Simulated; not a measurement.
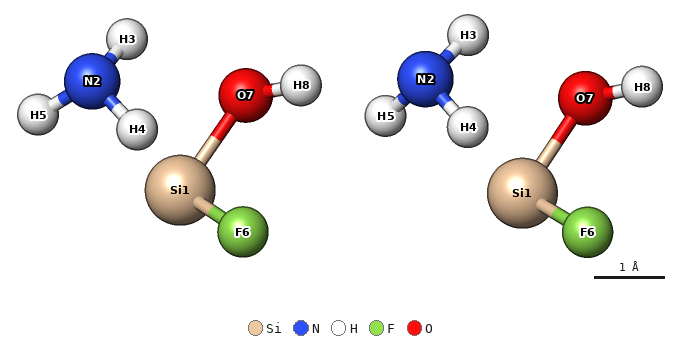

Two geometries of SiNH4OF, drawn at one scale. One is the start of a relaxation, the other its converged end. A ball-and-stick model, seen from a free direction.

Method: RKS revPBE-D4/def2-SVP. (no spin polarisation; force threshold 0.03 eV/Å; at most 50 steps)

Question: Which one is relaxed?

Answer: The left one is the relaxed one. The run was meant to prepare an end point of a later path (reaction) calculation, from a guessed geometry; whether the relaxed structure still is that end point isn't judged here. Over 7 accepted moves (10 points after the start) the energy falls by 2.61 kJ/mol. Largest force component: 0.59 eV/Å at the start, 0.018 eV/Å at the end. The line search rejected the trial steps at points 1, 5, 9 of the run, counted from 0. The largest moves after the best rigid fit, 0.19 Å, are those of H3 and H5. By element the largest moves are H 0.19 Å, N 0.12 Å, O 0.08 Å, F 0.07 Å, Si 0.06 Å. Some distances before and after: N2–H5 1.043 → 1.025 Å, Si1–F6 1.678 → 1.683 Å, Si1–O7 1.692 → 1.697 Å. Among the angles between lasting bonds that change: H3–N2–H4 107.4° → 110.2°. The run took 30 s on 1 thread of Arm Neoverse V1, with other jobs on the host, peak memory 0.14 GiB.

Limits of the set-up: the start holds two separate molecules, 2.6 Å apart at their closest, whose relative position is a soft coordinate.
